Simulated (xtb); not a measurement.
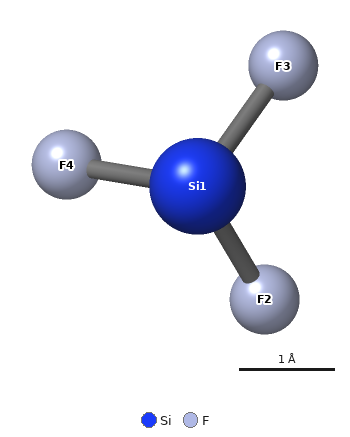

**Figure 1.** The structure as given in the input (ball-and-stick view, seen on its broad side; atoms are numbered from 1 in the order of the input). Bond lengths as drawn: F–Si 1.75 to 1.79 Å.

## Geometry relaxation, with input and output: SiF₃ (charge −1) (part 1 of 2)

- system: SiF₃, charge −1, SMILES F[Si-](F)F
- method: GFN2-xTB (xtb 6.7.1)

Input (mol.xyz)
```
4

Si    -0.00059    -0.01817     0.74256
F      1.43944    -0.00182    -0.24441
F     -0.71828     1.23149    -0.24725
F     -0.72402    -1.29781    -0.28695
```

File xcontrol
```
$opt
   engine=lbfgs
$end
```

Hardware: 1 thread of Intel Xeon @ 2.70GHz, 189 GiB of memory available, shared host.

Launch command:
```bash
xtb mol.xyz --input xcontrol --opt normal -c -1 -u 0 -P 1 > run.log
```

What the program printed
```
* xtb version 6.7.1
   ID    Z sym.   atoms
    1   14 Si     1
    2    9 F      2-4

           -------------------------------------------------
          |                Calculation Setup                |
           -------------------------------------------------

          program call               : xtb mol.xyz --input xcontrol --opt normal -c -1 -u 0 -P 1
          coordinate file            : mol.xyz
          omp threads                :                     1

           -------------------------------------------------
          |                 G F N 2 - x T B                 |
           -------------------------------------------------

      * Hamiltonian:
        H0-scaling (s, p, d)           1.850000    2.230000    2.230000
        zeta-weighting                 0.500000
      * Dispersion:
        s8                             2.700000
        a1                             0.520000
        a2                             5.000000
        s9                             5.000000
      * Repulsion:
        kExp                           1.500000    1.000000
        rExp                           1.000000
      * Coulomb:
        alpha                          2.000000
        third order                    shell-resolved
        anisotropic                    true
        a3                             3.000000
        a5                             4.000000
        cn-shift                       1.200000
        cn-exp                         4.000000
        max-rad                        5.000000

          ...................................................
          :                      SETUP                      :
          :.................................................:
          :  # basis functions                  22          :
          :  # atomic orbitals                  21          :
          :  # shells                            9          :
          :  # electrons                        26          :
          :  max. iterations                   250          :
          :  Hamiltonian                  GFN2-xTB          :
          :  restarted?                      false          :
          :  GBSA solvation                  false          :
          :  PC potential                    false          :
          :  electronic temp.          300.0000000     K    :
          :  accuracy                    1.0000000          :
          :  -> integral cutoff          0.2500000E+02      :
          :  -> integral neglect         0.1000000E-07      :
          :  -> SCF convergence          0.1000000E-05 Eh   :
          :  -> wf. convergence          0.1000000E-03 e    :
          :  Broyden damping             0.4000000          :
          :  net charge                         -1          :
          :  unpaired electrons                  0          :
          ...................................................

 iter      E             dE          RMSdq      gap      omega  full diag
   1    -16.2674098 -0.162674E+02  0.140E+01    4.44       0.0  T
   2    -16.2684103 -0.100046E-02  0.915E+00    4.57       1.0  T
   3    -16.2680599  0.350361E-03  0.158E+00    4.62       1.0  T
   4    -16.2675914  0.468538E-03  0.169E+00    4.61       1.0  T
   5    -16.2703042 -0.271282E-02  0.196E-01    4.69       1.0  T
   6    -16.2703012  0.297353E-05  0.797E-02    4.69       1.0  T
   7    -16.2703054 -0.412159E-05  0.214E-02    4.69       2.3  T
   8    -16.2703061 -0.703428E-06  0.724E-03    4.69       6.9  T
   9    -16.2703061 -0.676110E-07  0.219E-03    4.69      22.8  T
  10    -16.2703061 -0.761838E-08  0.159E-04    4.69     314.8  T
  11    -16.2703061  0.123244E-10  0.128E-04    4.69     390.3  T

   *** convergence criteria satisfied after 11 iterations ***

         #    Occupation            Energy/Eh            Energy/eV
      -------------------------------------------------------------
         1        2.0000           -0.5752921             -15.6545
       ...           ...                  ...                  ...
         7        2.0000           -0.2418663              -6.5815
         8        2.0000           -0.2342338              -6.3738
         9        2.0000           -0.2326615              -6.3310
        10        2.0000           -0.2268661              -6.1733
        11        2.0000           -0.2214527              -6.0260
        12        2.0000           -0.2203555              -5.9962
        13        2.0000           -0.1193671              -3.2481 (HOMO)
        14                          0.0530207               1.4428 (LUMO)
        15                          0.0557969               1.5183
        16                          0.2521941               6.8626
        17                          0.2776246               7.5545
        18                          0.2809622               7.6454
       ...                                ...                  ...
        21                          0.8623602              23.4660
      -------------------------------------------------------------
                  HL-Gap            0.1723878 Eh            4.6909 eV
             Fermi-level           -0.0331732 Eh           -0.9027 eV

 SCC (total)                   0 d,  0 h,  0 min,  0.005 sec
 SCC setup                      ...        0 min,  0.000 sec (  1.949%)
 Dispersion                     ...        0 min,  0.000 sec (  0.512%)
 classical contributions        ...        0 min,  0.000 sec (  0.284%)
 integral evaluation            ...        0 min,  0.001 sec ( 18.887%)
 iterations                     ...        0 min,  0.003 sec ( 50.479%)
 molecular gradient             ...        0 min,  0.001 sec ( 24.451%)
 printout                       ...        0 min,  0.000 sec (  3.141%)

         :::::::::::::::::::::::::::::::::::::::::::::::::::::
         ::                     SUMMARY                     ::
         :::::::::::::::::::::::::::::::::::::::::::::::::::::
         :: total energy             -16.261712864194 Eh    ::
         :: gradient norm              0.043937664752 Eh/a0 ::
         :: HOMO-LUMO gap              4.690910714543 eV    ::
         ::.................................................::
         :: SCC energy               -16.270306084320 Eh    ::
         :: -> isotropic ES            0.213475146922 Eh    ::
         :: -> anisotropic ES         -0.012896983426 Eh    ::
         :: -> anisotropic XC         -0.008612605216 Eh    ::
         :: -> dispersion             -0.001740900688 Eh    ::
         :: repulsion energy           0.008593220126 Eh    ::
         :: add. restraining           0.000000000000 Eh    ::
         :: total charge              -1.000000000000 e     ::
         :::::::::::::::::::::::::::::::::::::::::::::::::::::

      -----------------------------------------------------------
     |                       L-ANC optimizer                     |
      -----------------------------------------------------------
          low memory version by Sebastian Ehlert

          ...................................................
          :                      SETUP                      :
          :.................................................:
          :   energy convergence        0.5000000E-05 Eh    :
          :   grad. convergence         0.1000000E-02 Eh/a0 :
          :   optimization log               true           :
          :   writing optlog all                1     steps :
          :   Hessian reset                    20     steps :
          :   maximium step len.        1.0000000     a0    :
          :   LBFGS images                     20           :
          ...................................................
 * calculating model hessian...
Using Lindh-Hessian (1995)
 Shifting diagonal of input Hessian by    1.0000000000000000E-002
 Lowest  eigenvalues of input Hessian
    0.000000    0.000000    0.000000    0.000000    0.000000    0.000000
    0.051187    0.056319    0.079766    0.841841    0.986187    0.997887
 Highest eigenvalues
    0.051187    0.056319    0.079766    0.841841    0.986187    0.997887

........................................................................
.............................. CYCLE    1 ..............................
........................................................................

 iter      E             dE          RMSdq      gap      omega  full diag
   1    -16.2736953 -0.162737E+02  0.498E-01    4.76       0.0  T
   2    -16.2737203 -0.250119E-04  0.306E-01    4.77       1.0  T
   3    -16.2737233 -0.294403E-05  0.493E-02    4.76       1.0  T
   4    -16.2737240 -0.711414E-06  0.287E-02    4.77       1.7  T
   5    -16.2737241 -0.936216E-07  0.367E-03    4.77      13.6  T
   6    -16.2737241 -0.586208E-09  0.156E-03    4.77      32.0  T
   7    -16.2737241 -0.405237E-09  0.298E-04    4.77     167.7  T
   8    -16.2737241 -0.505800E-10  0.622E-05    4.77     804.2  T
     SCC iter.                  ...        0 min,  0.002 sec
     gradient                   ...        0 min,  0.001 sec
 * total energy  :   -16.2636366 Eh     change       -0.1923705E-02 Eh
   gradient norm :     0.0311485 Eh/a0  converged?    E=F G=F D=F
   step length   :     0.0858762 a0

........................................................................
.............................. CYCLE    2 ..............................
........................................................................

 iter      E             dE          RMSdq      gap      omega  full diag
   1    -16.2803682 -0.162804E+02  0.888E-01    4.90       0.0  T
   2    -16.2805112 -0.142978E-03  0.573E-01    4.91       1.0  T
   3    -16.2805256 -0.143736E-04  0.153E-01    4.91       1.0  T
   4    -16.2805276 -0.209311E-05  0.749E-02    4.91       1.0  T
   5    -16.2805280 -0.375240E-06  0.124E-02    4.91       4.0  T
   6    -16.2805280 -0.277522E-08  0.290E-03    4.91      17.3  T
   7    -16.2805280 -0.304776E-08  0.964E-04    4.91      51.9  T
   8    -16.2805280 -0.104219E-08  0.111E-04    4.91     451.6  T
     SCC iter.                  ...        0 min,  0.002 sec
     gradient                   ...        0 min,  0.001 sec
 * total energy  :   -16.2655561 Eh     change       -0.1919574E-02 Eh
   gradient norm :     0.0059306 Eh/a0  converged?    E=F G=F D=F
   step length   :     0.1111740 a0

........................................................................
.............................. CYCLE    3 ..............................
........................................................................

 iter      E             dE          RMSdq      gap      omega  full diag
   1    -16.2817115 -0.162817E+02  0.242E-01    4.92       0.0  T
   2    -16.2817170 -0.548966E-05  0.153E-01    4.92       1.0  T
   3    -16.2817174 -0.417749E-06  0.432E-02    4.92       1.2  T
   4    -16.2817175 -0.976344E-07  0.119E-02    4.92       4.2  T
   5    -16.2817175 -0.224519E-07  0.252E-03    4.93      19.8  T
   6    -16.2817175 -0.535309E-09  0.331E-04    4.93     151.0  T
   7    -16.2817175 -0.784794E-11  0.998E-05    4.93     501.2  T
     SCC iter.                  ...        0 min,  0.002 sec
     gradient                   ...        0 min,  0.001 sec
 * total energy  :   -16.2657083 Eh     change       -0.1521719E-03 Eh
   gradient norm :     0.0029467 Eh/a0  converged?    E=F G=F D=F
   step length   :     0.0468980 a0

........................................................................
.............................. CYCLE    4 ..............................
........................................................................

 iter      E             dE          RMSdq      gap      omega  full diag
   1    -16.2816377 -0.162816E+02  0.953E-02    4.92       0.0  T
   2    -16.2816379 -0.203239E-06  0.569E-02    4.92       1.0  T
   3    -16.2816379 -0.480340E-07  0.102E-02    4.92       4.9  T
   4    -16.2816379 -0.518597E-08  0.207E-03    4.92      24.2  T
   5    -16.2816379 -0.206899E-09  0.127E-03    4.92      39.3  T
   6    -16.2816379 -0.215508E-10  0.128E-04    4.92     390.2  T
   7    -16.2816379 -0.214939E-11  0.333E-05    4.92    1499.8  T
     SCC iter.                  ...        0 min,  0.001 sec
     gradient                   ...        0 min,  0.001 sec
 * total energy  :   -16.2657277 Eh     change       -0.1942094E-04 Eh
   gradient norm :     0.0014468 Eh/a0  converged?    E=F G=F D=F
   step length   :     0.0195140 a0

........................................................................
.............................. CYCLE    5 ..............................
........................................................................
```

Time and hardware: the xtb run behind this (4 atoms in its input) took 0.09 s (wall time) on one thread of Intel Xeon at 2.7 GHz. The machine was shared, so the time is rough.
